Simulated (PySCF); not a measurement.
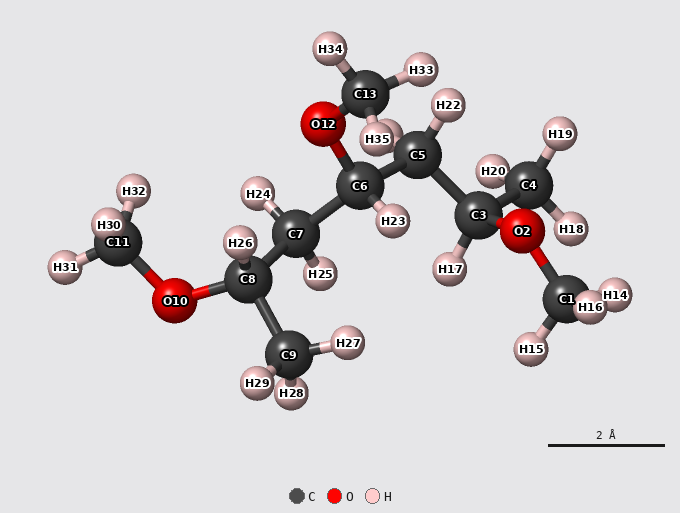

*The structure as given in the input (ball-and-stick view, seen at a tilt; atoms are numbered from 1 in the order of the input).*

Bond lengths as drawn: C–C 1.53 to 1.54 Å, C–H 1.09 to 1.10 Å and C–O 1.40 to 1.42 Å.

# NMR shielding calculation of C10H22O3

System: C10H22O3.
Method: GIAO PBE0/6-31G* NMR shielding, non-relativistic, gas phase (PySCF 2.14.0).

The geometry comes from this level: GFN2-xTB. Figures and captions count atoms from 1; the log counts them from 0 in places.

The input:
```
{"job": {"xc": "PBE0", "basis": "6-31G*", "kind": "nmr", "pop": true}, "charge": 0, "multiplicity": 1}
C     -3.190833    -0.494189    -1.728399
O     -2.586794     0.161860    -0.645344
C     -2.118139    -0.689941     0.387996
C     -3.258207    -1.234415     1.252287
C     -1.149901     0.140089     1.234209
C      0.090216     0.586338     0.442438
C      1.143381    -0.521351     0.380912
C      2.246777    -0.224611    -0.648387
C      1.805285    -0.600696    -2.059649
O      3.426895    -0.965960    -0.378042
C      4.265227    -0.399710     0.593515
O      0.716177     1.708920     1.046035
C      0.159416     2.948278     0.695954
H     -4.149107    -0.949651    -1.454846
H     -2.534142    -1.272614    -2.137837
H     -3.365411     0.266269    -2.487843
H     -1.579954    -1.538035    -0.068378
H     -3.929928    -1.855321     0.664601
H     -3.825507    -0.409103     1.675321
H     -2.852355    -1.837111     2.059678
H     -0.838700    -0.430428     2.109283
H     -1.686497     1.026244     1.575396
H     -0.235307     0.860793    -0.571383
H      1.591080    -0.596998     1.372861
H      0.676303    -1.476851     0.143058
H      2.481125     0.850327    -0.602427
H      0.865701    -0.115699    -2.307728
H      1.680702    -1.678720    -2.120433
H      2.561947    -0.301904    -2.780010
H      4.595248     0.603854     0.295908
H      5.129886    -1.056542     0.672017
H      3.778352    -0.326725     1.572483
H     -0.889027     3.033331     1.001801
H      0.745784     3.705106     1.214238
H      0.218877     3.117724    -0.386721
```

The first line tells a small driver script what to run in PySCF; the rest is the geometry in Å.

Run on 1 CPU thread, shared host.

Launched with:
```bash
OMP_NUM_THREADS=1 python <driver script> task.json out
```

Log:
```
coarse grid: 27760 points
cycle   1  E = -619.1408120531  dE =  1.424e+00  |g| = 9.257e-01  |ddm| = 5.036e+00
cycle   2  E = -619.0030148736  dE =  1.378e-01  |g| = 1.275e+00  |ddm| = 2.176e+00
cycle   3  E = -619.3177476687  dE = -3.147e-01  |g| = 1.286e-01  |ddm| = 1.363e+00
cycle   4  E = -619.3208972458  dE = -3.150e-03  |g| = 4.195e-02  |ddm| = 1.354e-01
cycle   5  E = -619.3213255641  dE = -4.283e-04  |g| = 5.637e-03  |ddm| = 4.357e-02
cycle   6  E = -619.3213319882  dE = -6.424e-06  |g| = 2.124e-03  |ddm| = 6.622e-03
final grid: 263888 points
cycle   7  E = -619.2092852129  dE = -6.428e-05  |g| = 1.714e-02  |ddm| = 4.049e-02
cycle   8  E = -619.2092375354  dE =  4.768e-05  |g| = 2.351e-02  |ddm| = 3.312e-02
cycle   9  E = -619.2093496219  dE = -1.121e-04  |g| = 2.239e-03  |ddm| = 1.939e-02
cycle  10  E = -619.2093507507  dE = -1.129e-06  |g| = 1.757e-04  |ddm| = 2.455e-03
cycle  11  E = -619.2093507569  dE = -6.147e-09  |g| = 6.232e-05  |ddm| = 2.624e-04
cycle  12  E = -619.2093507577  dE = -8.438e-10  |g| = 2.540e-05  |ddm| = 9.025e-05
```

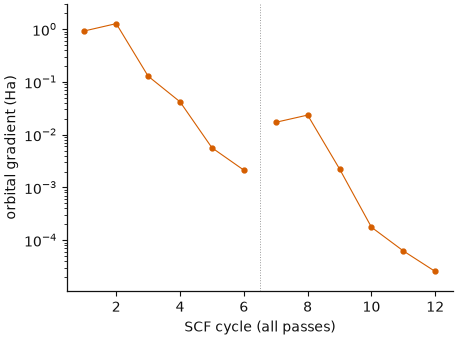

*Convergence of the self-consistent field: orbital gradient against the SCF cycle. The dotted line marks the change from a coarse to the final integration grid.*

The first 6 cycles use a coarse grid, the final grid takes over at cycle 7, and the field converges after 12 cycles in all.

```
converged SCF energy = -619.2093507577

GIAO shielding tensors (ppm)
atom      isotropic    diamagn.    paramagn.     s11        s22        s33       span
  0 C      140.764     243.828    -103.064    107.655    123.423    191.214     83.559
  1 O      302.668     395.039     -92.372    268.396    290.745    348.862     80.466
  2 C      123.533     244.514    -120.981    100.734    104.857    165.008     64.275
  3 C      176.832     249.959     -73.127    158.977    175.297    196.222     37.246
  4 C      154.963     249.256     -94.294    133.088    156.631    175.169     42.082
  5 C      121.978     245.530    -123.552     96.149    104.726    165.059     68.910
  6 C      156.315     250.273     -93.958    135.460    160.891    172.592     37.132
  7 C      123.101     243.361    -120.260     96.277    102.682    170.345     74.068
  8 C      174.400     251.543     -77.143    161.539    168.431    193.229     31.690
  9 O      306.864     388.547     -81.682    283.745    290.384    346.463     62.718
 10 C      141.569     243.464    -101.895    109.288    125.256    190.163     80.875
 11 O      309.171     392.331     -83.160    277.527    298.142    351.843     74.317
 12 C      141.149     245.579    -104.430    108.408    124.581    190.458     82.049
 13 H       28.746      29.243      -0.497     24.104     26.924     35.210     11.106
 14 H       29.371      30.155      -0.784     24.849     28.202     35.061     10.212
 15 H       28.647      29.452      -0.805     24.772     26.069     35.101     10.329
 16 H       29.006      33.780      -4.773     25.932     29.124     31.963      6.031
 17 H       30.731      30.561       0.170     25.746     29.797     36.651     10.905
 18 H       31.578      30.400       1.178     28.012     29.769     36.952      8.940
 19 H       31.708      30.278       1.430     27.283     30.337     37.505     10.222
 20 H       31.230      33.964      -2.734     26.549     32.627     34.516      7.968
 21 H       30.393      34.038      -3.644     26.144     31.968     33.068      6.924
 22 H       28.941      34.811      -5.870     25.850     29.326     31.647      5.798
 23 H       30.457      34.468      -4.012     26.162     31.851     33.357      7.195
 24 H       31.156      34.861      -3.705     26.902     32.725     33.841      6.939
 25 H       28.747      33.037      -4.290     26.049     28.985     31.205      5.156
 26 H       31.306      32.898      -1.591     26.093     32.052     35.775      9.682
 27 H       31.407      32.045      -0.639     28.588     29.548     36.084      7.495
 28 H       31.067      30.912       0.155     26.766     28.705     37.730     10.965
 29 H       29.251      28.742       0.510     25.875     26.545     35.334      9.458
 30 H       28.825      28.454       0.371     24.558     26.387     35.530     10.972
 31 H       28.842      29.568      -0.725     24.419     27.927     34.180      9.761
 32 H       28.879      30.746      -1.867     24.406     27.545     34.686     10.280
 33 H       28.809      29.928      -1.119     24.544     26.269     35.615     11.071
 34 H       29.309      30.692      -1.383     25.442     27.286     35.197      9.755
```

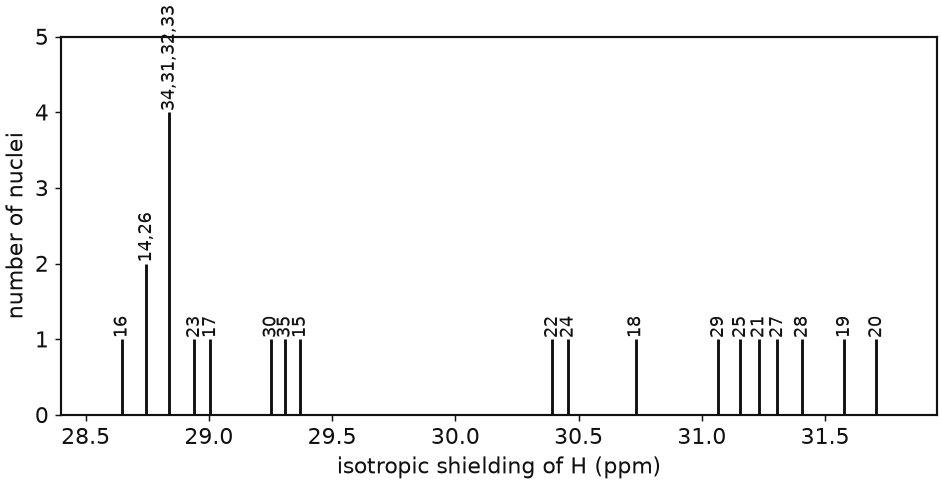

*Isotropic shieldings of the hydrogen nuclei in this fixed geometry, labelled by atom number; shielding grows to the right, so chemical shift grows to the left.*

The least shielded is H16 (28.6 ppm), the most shielded H20 (31.7 ppm).

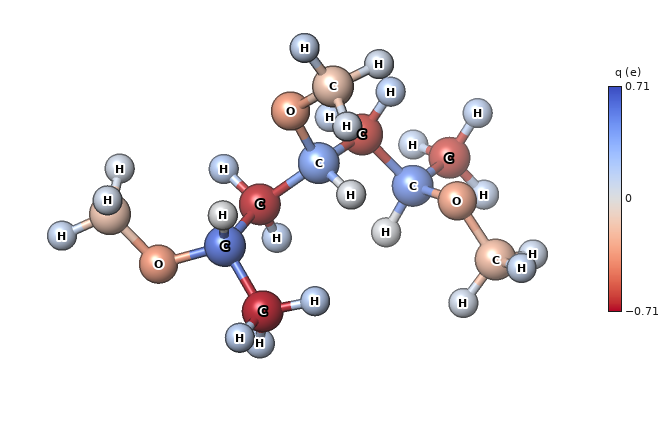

*ESP-fitted charges, as the colour of each atom (ball-and-stick view, seen at a tilt).*

By element: C −0.68 to +0.57, O −0.36 to −0.32 and H +0.01 to +0.20 e.

Key numbers:

| quantity | value |
| --- | --- |
| outcome | converged |
| total energy | −619.209351 hartree |
| HOMO | −6.61 eV |
| LUMO | 2.46 eV |
| dipole moment | 1.63 D |
| isotropic shielding, C | 122.0 to 176.8 ppm |
| isotropic shielding, O | 302.7 to 309.2 ppm |
| isotropic shielding, H | 28.6 to 31.7 ppm |
| wall time | 61 s |
| peak memory | 1.4 GiB |

Hardware used: one thread of AMD EPYC 7R43. The machine was shared with other jobs.
